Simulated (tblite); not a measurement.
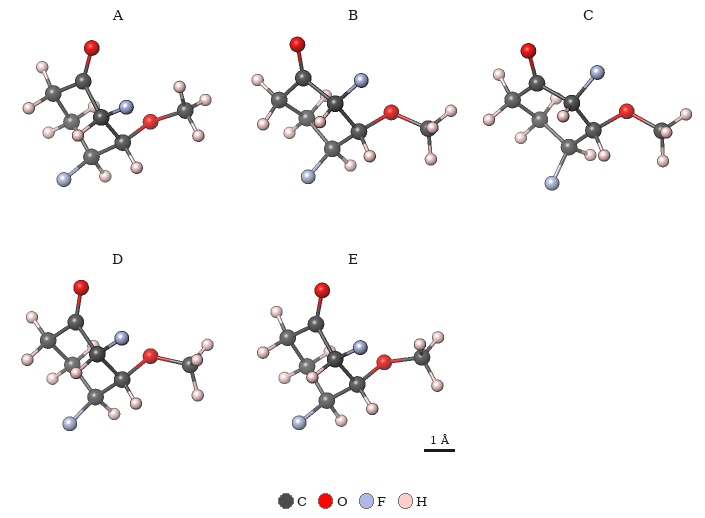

5 geometries from one relaxation of C$_{7}$H$_{10}$F$_{2}$O$_{2}$, in shuffled order. The picture is a ball-and-stick view, seen from a free direction.

Method: GFN2-xTB geometry optimisation, gas phase in tblite 0.8.0. 

> Order the frames from highest to lowest energy.

C, B, D, E, A. They are steps 0, 26, 56, 100, 153, at +0.893 eV, +0.228 eV, +0.088 eV, +0.020 eV relative to the last. Over 153 geometry steps the energy falls by 0.893 eV. The largest move after the best rigid fit is that of an H atom, 1.69 Å. Largest moves by element: H 1.69 Å, F 1.38 Å, O 1.16 Å, C 0.72 Å. Near-neighbour distances that change, for instance: C–C 1.488 → 1.546 Å, C–C 1.475 → 1.522 Å, C–O 1.234 → 1.198 Å, C–H 1.121 → 1.091 Å. Among the angles between lasting bonds that change: C–C–C 124.1° → 110.9°, O–C–C 116.2° → 124.2°, C–C–C 114.8° → 107.4°. Groups turn about C–O by about 50°, C–C by about 45°, C–C by about 40°.

Cost: the GFN2-xTB geometry optimisation behind this (21 atoms in its input) needed 1.3 s (wall time) on one thread of Arm Neoverse V1, with a peak memory of 0.18 GiB. The host was shared with other jobs, which can slow a run.
